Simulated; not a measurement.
Single-point calculation, with input and output: ZnSe

ZnSe (F-43m, 2 atoms in the cell), computed with DFT, HSE06, plane waves, PAW, no spin polarisation (unnamed code).

The structure was built on a prototype by a generator. The geometry comes from this level: r2SCAN.

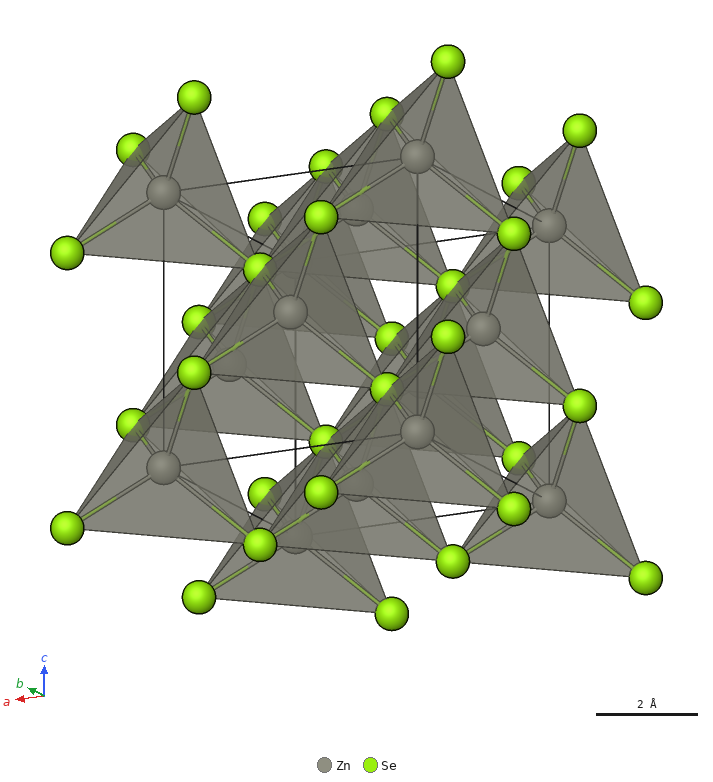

Figure 1. The input geometry (polyhedral view of the cell 4 times as large as that of the calculation, set on its symmetry axes, seen at an oblique angle; polyhedra are completed across the faces of the cell). An atom can appear more than once, as a periodic image.

### Input file
```yaml
crystal:
  lattice:
    - [0.0, 2.8324206839, 2.8324206839]
    - [2.8324206839, 0.0, 2.8324206839]
    - [2.8324206839, 2.8324206839, 0.0]
  atoms:
    - { symbol: Zn, position: [0.0, 0.0, 0.0] }
    - { symbol: Se, position: [0.25, 0.25, 0.25] }
kpoints:
  mp_grid: { grid: [4, 4, 4] }
  band_path:
    path:
      - [0.0, 0.0, 0.0]
      - [-0.5, -0.5, 0.0]
      - [-0.375, -0.375, 0.25]
      - [-0.375, 0.0, 0.375]
      - [0.0, 0.0, 0.5]
      - [-0.5, -0.25, 0.25]
    npoints: 1
hamiltonian:
  xc: hse06
scf:
  occupations: { method: fixed }
  n_extra_bands: 4
output:
  forces: true
  stress: true
  eigenvalues: true
  write_density: true
  write_potential: true
  elf: true
  volumetric_format: npy
```

Machine: 4 threads of Arm Neoverse V2, 24 GiB of memory available, shared host.

Command:
```bash
dft run input.yaml --threads 4 --pin off --max-ram 3686MiB --backend cpu --events-out ev --progress --plain --runs-dir out
```

### What the program printed
```
Warning: output.stress: scf.convergence.dr2_threshold = 1e-7 eV (the SCF's general default) is looser than the 2e-10 eV advised for a printed stress (1e-10 eV for each atom of the cell: 2). What an SCF threshold leaves in a stress goes as its square root, and in the free energy as the threshold itself, and one threshold admits the most on a small cell: of the crystals measured, under no hybrid functional and no lock of the moments, on runs that ended without the residual-converged pass, on stresses that held no estimate of that error, the worst erred by over 100 MPa in a component at 1e-7 eV an atom and by under 5 at 1e-10. Set scf.convergence.dr2_threshold to 2e-10 eV or tighter. The threshold is an SCF's pass mark: one that does not reach it within its budget of iterations ends unconverged, or closes short of it on a stop that the run arms, and scf.convergence.dr2_threshold's page says what that costs each kind of run
Warning: output.stress: scf.exx.energy_threshold = 1e-6 eV is looser than the 2e-8 eV advised for a stress under a hybrid functional (1e-8 eV for each atom of the cell: 2). Every SCF of the exchange loop can meet its threshold on dr2 while the loop round them stops early: no threshold on dr2 bounds what that leaves in the stress. Set scf.exx.energy_threshold to 2e-8 eV or tighter. The threshold is the loop's pass mark: a loop that does not reach it within its budget of cycles ends unconverged, and scf.exx.energy_threshold's page has the law
scf.n_extra_bands = 4 over 14 filled bands (N_el = 28.0): the run solves 18 bands
Engine: dft, aarch64-unknown-linux-gnu
Pseudopotentials: kind: paw
Pseudopotential: Zn, paw, valence charge 12, recommended cutoff 420 eV (normal), Zn.paw
Pseudopotential: Se, paw, valence charge 16, recommended cutoff 420 eV (normal), Se.paw
Functional definition: HSE06
  parameter a = 0.25
  parameter omega = 0.11/bohr
  exchange = pbe_x - a*pbe_x_sr(omega) + a*exact_x_sr(omega)
  correlation = pbe_c
davidson cushion auto → on  (no smearing: the cushion is to keep the highest requested band from converging to the state above it; pin scf.eigensolver.cushion to override)
Crystal: 2 atoms, lattice volume = 45.447 Å³
Basis set: ecut = 420 eV, 893 PW (Γ), exchange–correlation on 54×54×54 points (8 copies of the dense FFT grid, shifted against one another)
Bands: 18, of which v1, the nominal top of the filled ones, is band 14 counted from 1 (13 counted from 0)
Symmetry: 24 space group operations
Space group: F-43m (ITA 216), of the structure as read, at distance tolerance 3.6e-5 Å
k-points: 8 of 64 (time reversal used)
Non-local potential: Zn, projectors of the file, l = 0: 2, l = 1: 2, l = 2: 3, l = 3: 1
Non-local potential: Se, projectors of the file, l = 0: 2, l = 1: 2, l = 2: 3, l = 3: 1
PAW form: soft (Blöchl's): semilocal exchange-correlation on the pseudo side does not see the compensation charge
PAW frozen core: Zn, regenerated for the run's functional, and the local potential with it (the file was generated under x = pbe(κ = 0.804, μ = 0.2195149727645171), c = pbe(β = 0.06672455060314922))
PAW frozen core: Se, regenerated for the run's functional, and the local potential with it (the file was generated under x = pbe(κ = 0.804, μ = 0.2195149727645171), c = pbe(β = 0.06672455060314922))
PAW one-centre angular grid: Zn, 590 points (default); XC on 64 Gauss nodes
PAW one-centre angular grid: Se, 590 points (default); XC on 64 Gauss nodes
Initial density: superposition of atomic densities (neutral atoms: chi_scale 0, normalization atom), corrected by the library's trained network
Initial wavefunctions: pseudopotential atomic-orbital guess
Functional: x = pbe(κ = 0.804, μ = 0.2195149727645171), c = pbe(β = 0.06672455060314922), warm-up for x = pbe(κ = 0.804, μ = 0.2195149727645171) + 0.25 (exact − pbe) at short range (hse, ω = 0.20786987370883472 Å⁻¹), c = pbe(β = 0.06672455060314922); HSE06 as pw.x's `hse` composes it (authors' and Libxc's form: `xc: wpbeh`)
SCF iter   1: F=—  HF=-8789.460461 eV  |F-HF|=—  |Δ(HF+E_count)|=         —  Δρ=1.83e-3  dr2=7.58e-4  ethr=1.77e-3  ⟨swp⟩=7.9  Hψ=664  notcnv=0
preconditioner: auto → none  [insulator: Δε(μ)=1.293 eV  Ē_g=11.909 eV  n_scr=14 (ndim 8)  ℏωp=23.4 eV  f_vac=0.121]
SCF iter   2: F=—  HF=-8789.460319 eV  |F-HF|=—  |Δ(HF+E_count)|=   1.43e-4  Δρ=1.02e-3  dr2=3.55e-4  ethr=2.71e-6  ⟨swp⟩=4.8  Hψ=568  notcnv=0
iter 3 solved again at ethr=4.46e-8 eV; its pass at ethr=1.27e-6 eV (dr2=1.25e-5 eV) is discarded
SCF iter   3: F=-8789.460168 eV  HF=-8789.460161 eV  |F-HF|=7.58e-6  |Δ(HF+E_count)|=   1.58e-4  Δρ=2.23e-4  dr2=1.25e-5  ethr=4.46e-8  ⟨swp⟩=2.2  Hψ=747  notcnv=0
SCF 1 stopped early in 3 iterations: F = -8789.460168 eV  dr2 = 1.25e-5
  greatest PAW one-centre occupation: 1.000 electrons in one spin orbital (limit 2), on the Se atom at site 1 (counted from 0), in its partial waves of l = 2
Initial density: handed on by an earlier stage of this run
Initial wavefunctions: those handed on with the density
Functional: x = pbe(κ = 0.804, μ = 0.2195149727645171) + 0.25 (exact − pbe) at short range (hse, ω = 0.20786987370883472 Å⁻¹), c = pbe(β = 0.06672455060314922); HSE06 as pw.x's `hse` composes it (authors' and Libxc's form: `xc: wpbeh`)
Exchange kernel: α = 0.2500, screened, ω = 0.2079 Å⁻¹, Wigner–Seitz truncation, v(0) = 1027.0916 eV·Å³, q-mesh 4×4×4, nearest image of the exchange supercell L = 16.02 Å, pair-density grid 15×15×15, without the augmentation charges, whose exchange is taken in its separable form by FFT convolution over the k-point mesh (sized by the pseudopotential files, 24×24×24 at the most), smooth part of the exact exchange by density-matrix convolution
Frozen-core exchange: fock
SCF iter   1: F=—  HF=-8791.151442 eV  |F-HF|=—  |Δ(HF+E_count)|=         —  Δρ=2.03e-2  dr2=9.55e-2  ethr=4.47e-7  ⟨swp⟩=6.9  Hψ=764  notcnv=0
preconditioner: auto → none  [insulator: Δε(μ)=2.399 eV  Ē_g=14.430 eV  n_scr=14 (ndim 8)  ℏωp=23.4 eV  f_vac=0.122]
SCF iter   2: F=—  HF=-8791.120534 eV  |F-HF|=—  |Δ(HF+E_count)|=   3.09e-2  Δρ=2.87e-3  dr2=5.28e-3  ethr=4.47e-7  ⟨swp⟩=5.0  Hψ=662  notcnv=0
SCF iter   3: F=—  HF=-8791.125175 eV  |F-HF|=—  |Δ(HF+E_count)|=   4.64e-3  Δρ=4.39e-3  dr2=3.96e-3  ethr=4.47e-7  ⟨swp⟩=4.9  Hψ=607  notcnv=0
SCF iter   4: F=—  HF=-8791.124820 eV  |F-HF|=—  |Δ(HF+E_count)|=   3.55e-4  Δρ=1.78e-3  dr2=6.38e-4  ethr=4.47e-7  ⟨swp⟩=4.0  Hψ=504  notcnv=0
SCF iter   5: F=—  HF=-8791.125792 eV  |F-HF|=—  |Δ(HF+E_count)|=   9.72e-4  Δρ=7.80e-4  dr2=1.40e-4  ethr=4.47e-7  ⟨swp⟩=4.0  Hψ=456  notcnv=0
SCF iter   6: F=-8791.125715 eV  HF=-8791.125715 eV  |F-HF|=5.13e-7  |Δ(HF+E_count)|=   7.75e-5  Δρ=1.47e-5  dr2=5.77e-6  ethr=4.47e-7  ⟨swp⟩=4.0  Hψ=403  notcnv=0
SCF 2 stopped early in 6 iterations: F = -8791.125715 eV  dr2 = 5.77e-6
hybrid outer 1: dexx = +1.185e-2 eV, tail = 7.42e-5 eV
Exchange kernel: α = 0.2500, screened, ω = 0.2079 Å⁻¹, Wigner–Seitz truncation, v(0) = 1027.0916 eV·Å³, q-mesh 4×4×4, nearest image of the exchange supercell L = 16.02 Å, pair-density grid 15×15×15, without the augmentation charges, whose exchange is taken in its separable form by FFT convolution over the k-point mesh (sized by the pseudopotential files, 24×24×24 at the most), smooth part of the exact exchange by density-matrix convolution
Frozen-core exchange: fock
SCF iter   1: F=—  HF=-8791.125368 eV  |F-HF|=—  |Δ(HF+E_count)|=         —  Δρ=9.46e-5  dr2=2.51e-6  ethr=1.32e-6  ⟨swp⟩=2.5  Hψ=325  notcnv=0
preconditioner: auto → none  [insulator: Δε(μ)=2.443 eV  Ē_g=14.155 eV  n_scr=14 (ndim 8)  ℏωp=23.4 eV  f_vac=0.124]
SCF iter   2: F=—  HF=-8791.125368 eV  |F-HF|=—  |Δ(HF+E_count)|=   2.96e-7  Δρ=2.95e-5  dr2=2.92e-7  ethr=8.26e-9  ⟨swp⟩=4.0  Hψ=544  notcnv=0
SCF iter   3: F=—  HF=-8791.125369 eV  |F-HF|=—  |Δ(HF+E_count)|=   8.71e-7  Δρ=2.22e-5  dr2=1.25e-7  ethr=5.18e-10  ⟨swp⟩=4.0  Hψ=484  notcnv=0
SCF iter   4: F=-8791.125369 eV  HF=-8791.125369 eV  |F-HF|=9.19e-10  |Δ(HF+E_count)|=   3.10e-8  Δρ=5.98e-6  dr2=8.39e-9  ethr=4.03e-10  ⟨swp⟩=3.0  Hψ=370  notcnv=0
SCF 3 converged in 4 iterations: F = -8791.125369 eV  dr2 = 8.39e-9
  Residual-converged pass: ⟨swp⟩=3.1  Hψ=356  notcnv=0  max |occ|·‖R‖ = 2.3e-6 eV (tolerance 2.4e-6 eV)  dr2=8.34e-9  dr2_onsite=8.77e-10  max |Δocc| = 0.0e0
```

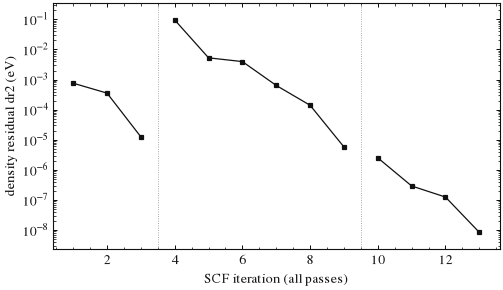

Figure 2. Convergence of the self-consistent field: density residual dr2 against the SCF iteration. The run starts with a semilocal functional; after that each stretch between dotted lines is one SCF of the hybrid functional between two exact rebuilds of the exchange operator by the outer loop. Early passes are stopped at a loose threshold. The passes take 3, 6 and 4 iterations.

```
hybrid outer 2: dexx = +9.253e-7 eV, tail = 5.09e-8 eV, Δε = 3.56e-3 eV (about 1.46e-4 eV left of the loop's levels)
NSCF: frozen V_eff on 6 k-points
hybrid SCF converged: 2 outer / 10 inner (+3 warm-up), last move |dexx| = 9.25e-7 eV, tail = 5.09e-8 eV
Stability not checked: this state was not tested for a lower state beside it, because the functional holds exact exchange (a hybrid, or Hartree-Fock), whose exchange loop this test does not read (fock_operator; see scf.lower_state_search)
Free energy (F): -8791.125369 eV
Frozen-core exchange: fock
Harris-Foulkes:  -8791.125369 eV  (|F-HF|=9.19e-10)
Internal energy: -8791.125369 eV  (E = F + TS)
E sigma→0 (E₀):  -8791.125369 eV
Fermi energy:    6.165343 eV
--- Per-component energies (eV) ---
  E_band       = -453.797054
  E_kinetic    = 249.300108
  E_local      = -4400.051268  (includes V_loc(G=0)·N_el)
  E_nonlocal   = 22.368505
  E_hartree    = 2044.257963
  E_xc         = -192.386996
  E_vxc        = -120.140693  (∫ρ·V_xc dr)
  E_exx        = -110.199709  (= α·E_x^exact, valence–valence)
  E_paw        = -3681.714888  (= ΣΔE_a)
  E_vpaw       = -73.388855  (= ΣTr[D̂ρ^β])
  E_aug_tail   = -0.000900  (compensation charges beyond the density's cutoff)
  E_ewald      = -2722.267875
  E_core_change = -0.430313  (= ΣΔE_core)
  E_smearing   = -0.000000  (= −TS)
  E_closure    = 0.000002  (closes the sum)
  Σ components = -8791.125369   (vs F -8791.125369, Δ=0.00e0)
--- Forces (eV/Å), atoms counted from 1 ---
  atom   1  Zn     0.00000000     0.00000000    -0.00000000
  atom   2  Se    -0.00000000     0.00000000    -0.00000000
  max |Σ_I F_I| component: 2.27e-16 eV/Å
--- Stress (GPa, compression-positive) ---
        1.550624      -0.000000      -0.000000
       -0.000000       1.550624       0.000000
       -0.000000       0.000000       1.550624
  P = ⅓ Tr σ = 1.5506 GPa (15.506 kbar)
--- Band table (eV; the first three rows and the last of 8) ---
  k-point 0: bands = ["-44.1790", "-44.1790", "-44.1790", "-44.1738", "-44.1738", "-8.1871", "-2.0981", "-2.0981", "-2.0981", "-1.7712", "-1.7712", "6.1653", "6.1653", "6.1653", "8.6091", "13.1140", "13.1140", "13.1140"]
  k-point 1: bands = ["-44.1789", "-44.1789", "-44.1789", "-44.1737", "-44.1737", "-7.7880", "-2.0524", "-2.0524", "-1.9851", "-1.7718", "-1.7718", "2.9375", "5.6660", "5.6660", "10.0613", "13.7733", "13.7733", "13.9129"]
  k-point 2: bands = ["-44.1789", "-44.1789", "-44.1789", "-44.1737", "-44.1737", "-7.3211", "-2.0184", "-2.0184", "-1.7579", "-1.7579", "-1.5850", "0.6259", "5.2512", "5.2512", "9.8295", "13.6603", "13.6603", "15.9005"]
  k-point 7: bands = ["-44.1789", "-44.1788", "-44.1787", "-44.1737", "-44.1736", "-7.0268", "-1.9611", "-1.9285", "-1.8073", "-1.7806", "-1.4282", "1.2427", "3.1644", "3.3863", "12.5954", "13.0668", "14.3739", "14.9326"]
```

### File rho_z.tsv
```
# z_ang	rho[e/angstrom^3]
# format = dft-planar-average/11
# lattice	0.000000000	2.832420684	2.832420684
# lattice	2.832420684	0.000000000	2.832420684
# lattice	2.832420684	2.832420684	0.000000000
# sites	2
# site	30	0.000000000	0.000000000	0.000000000
# site	34	1.416210342	1.416210342	1.416210342
0.000000	1.302275e0
0.148357	1.214061e0
0.296715	9.913803e-1
0.445072	8.632454e-1
0.593429	9.448562e-1
0.741787	1.193125e0
0.890144	1.436784e0
1.038501	1.473882e0
1.186859	1.246786e0
1.335216	8.897960e-1
1.483573	5.740080e-1
1.631931	3.680232e-1
1.780288	2.524281e-1
1.928645	1.891593e-1
2.077003	1.508229e-1
2.225360	1.233462e-1
2.373717	1.029605e-1
2.522075	8.979373e-2
2.670432	8.387305e-2
2.818789	8.590562e-2
2.967146	9.896892e-2
3.115504	1.273171e-1
3.263861	1.797689e-1
3.412218	2.801664e-1
3.560576	4.713014e-1
3.708933	7.791932e-1
3.857290	1.121607e0
```

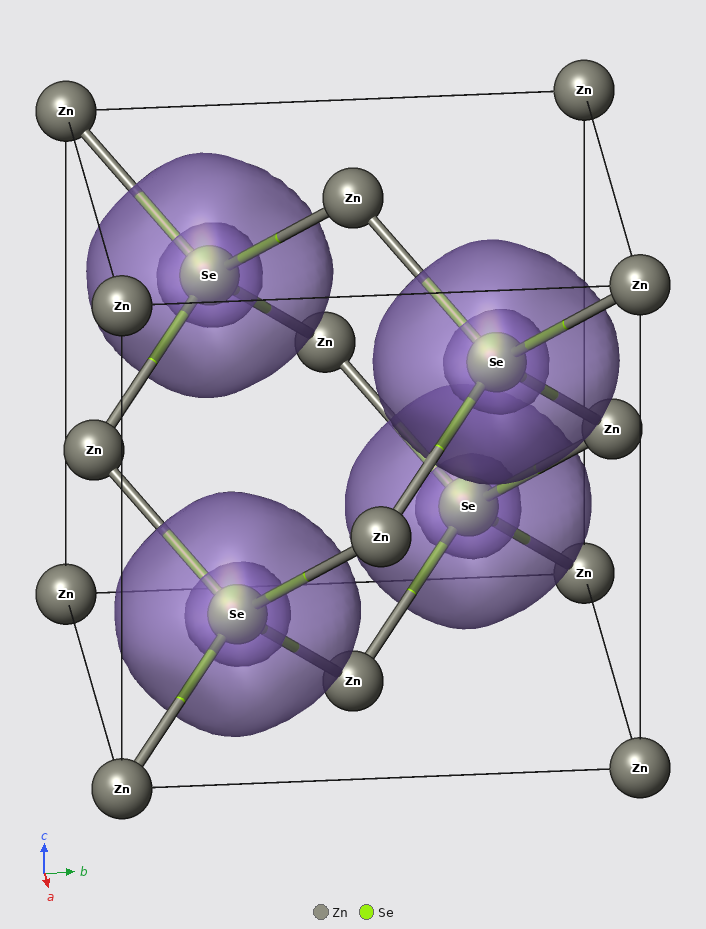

Figure 3. Isosurface of the ELF at 0.65 (purple), seen at an oblique angle. Core shells and regions of very low density are left out. Sticks mark near contacts. The outline is the cell set on symmetry axes. Profiles from the grid: Zn–Se (2.45 Å): the ELF is about 0.60 at the midpoint. Core electrons are frozen (PAW), so the fields are smoothed inside the atomic spheres.

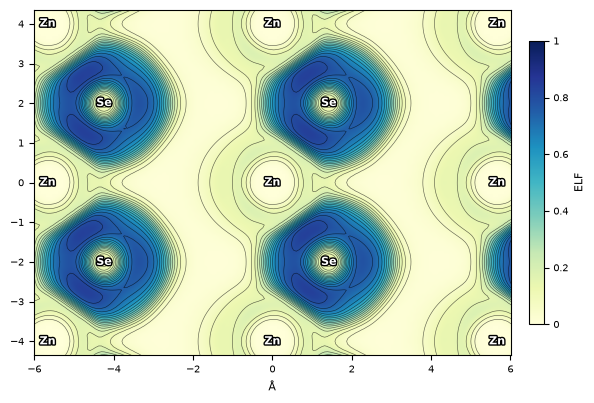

Figure 4. ELF on the (011) plane of the conventional cell. The section cuts through Zn and Se sites. Zn–Se (2.45 Å): the ELF is about 0.60 at the midpoint.

### Summary

```tsv
quantity	value
outcome	converged
space group (tolerance 0.01 Å)	F-43m (216)
electrons treated	28
free energy	−8791.1254 eV
Fermi energy	6.165 eV
gap on the k-point mesh	2.44 eV
pressure	1.55 GPa
largest force (length of the vector)	under 0.001 eV/Å
wall time	9.9 s (CPU time 35 s)
peak memory	0.71 GiB
```

Warnings of the run: the exchange loop's threshold is looser than advised for the stress; the SCF threshold is looser than advised for the printed stress.
